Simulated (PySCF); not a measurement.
Run report: Ni⁺, atomic calculation

Ni⁺, configuration 1s2 2s2 2p6 3s2 3p6 3d8 4s1, multiplicity 4. Computed at this level: unrestricted LDA, ANO-RCC-VTZP, spin-free X2C-1e, Gaussian nucleus (PySCF).

Input:
```python
from pyscf import gto, scf, dft, mp, cc
import basis_set_exchange as bse
mol = gto.M(atom="Ni 0 0 0", charge=1, spin=3, symmetry="D2h",
            basis=gto.basis.parse(bse.get_basis("ANO-RCC-VTZP", elements=["Ni"], fmt="nwchem")),
            nucmod="G")
mf = dft.UKS(mol, xc="LDA,VWN").sfx2c1e()
mf.irrep_nelec = {'Ag': (6, 3), 'B1g': (1, 1), 'B2g': (1, 1), 'B3g': (1, 1), 'B1u': (2, 2), 'B2u': (2, 2), 'B3u': (2, 2)}
mf.kernel()
```

The script is an equivalent of what the driver set up; the driver started from orbitals of its own, so the log can be shorter than this script's would be, and it computed the properties (radii, ⟨L²⟩, response) afterwards. It held the occupations shell by shell, which the script's counts by irreducible representation don't always enforce.

Output (extracts):
```
damping factor = 0
level_shift factor = 0
DIIS = <class 'pyscf.scf.diis.CDIIS'>
diis_start_cycle = 1
diis_space = 10
diis_damp = 0
SCF conv_tol = 1e-09
SCF conv_tol_grad = None
number electrons alpha = 15  beta = 12
XC functionals = LDA,VWN
    P. A. M. Dirac.,  Math. Proc. Cambridge Philos. Soc. 26, 376 (1930)
    F. Bloch.,  Z. Phys. 57, 545 (1929)
    S. H. Vosko, L. Wilk, and M. Nusair.,  Can. J. Phys. 58, 1200 (1980)
cycle= 1 E= -1517.43562742523  delta_E= -0.0163  |g|= 0.265  |ddm|= 0.26
cycle= 2 E= -1517.40108850781  delta_E= 0.0345  |g|= 0.569  |ddm|= 0.251
cycle= 3 E= -1517.44817977678  delta_E= -0.0471  |g|= 0.0355  |ddm|= 0.144
cycle= 4 E= -1517.44843316543  delta_E= -0.000253  |g|= 0.00108  |ddm|= 0.0142
cycle= 5 E= -1517.44843333598  delta_E= -1.71e-07  |g|= 8.68e-05  |ddm|= 0.000269
cycle= 6 E= -1517.44843333732  delta_E= -1.34e-09  |g|= 7.79e-06  |ddm|= 3.34e-05
cycle= 7 E= -1517.44843333733  delta_E= -8.87e-12  |g|= 3.55e-09  |ddm|= 2.63e-06
converged SCF energy = -1517.44843333733  <S^2> = 3.7502008  2S+1 = 4.0001004
```

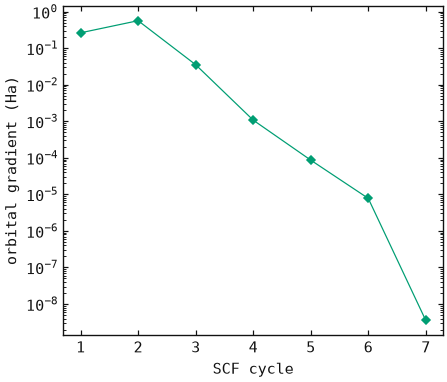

Convergence: orbital gradient against the SCF cycle. The residual comes down, with one marked jump up, by a factor of about 2, at step 2. It goes from 0.27 to 3.5×10⁻⁹ in 7 steps.

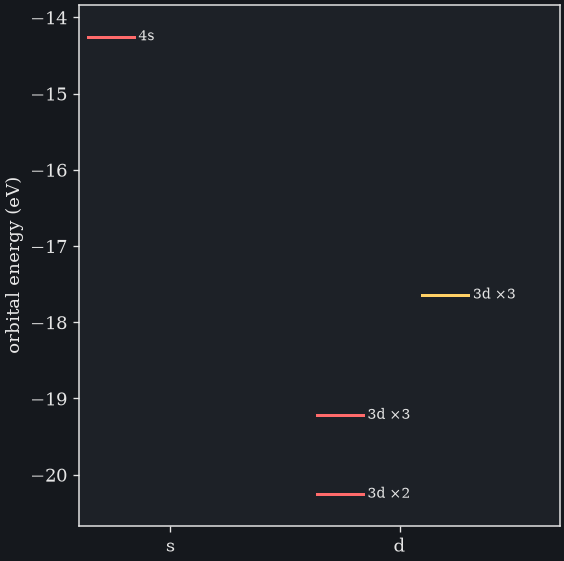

Orbital energies of the mean field, from the top down to −20.3 eV, by angular momentum, α spin at the left of each column and β at the right; ×n counts the orbitals under one label. Empty levels that the record names by l alone aren't drawn. The highest filled orbital is 4s α at −14.3 eV, the lowest empty one d β at −17.1 eV.

Results in brief:

- outcome: converged
- total energy: −1517.4484 hartree
- ⟨S²⟩: 3.750
- ⟨L²⟩: 12.01
- SCF iterations: 7
- hardware: 1 CPU thread, shared host
- CPU time: 1.1 s (integrals apart)

Notes:

This is not the ground configuration of the species.
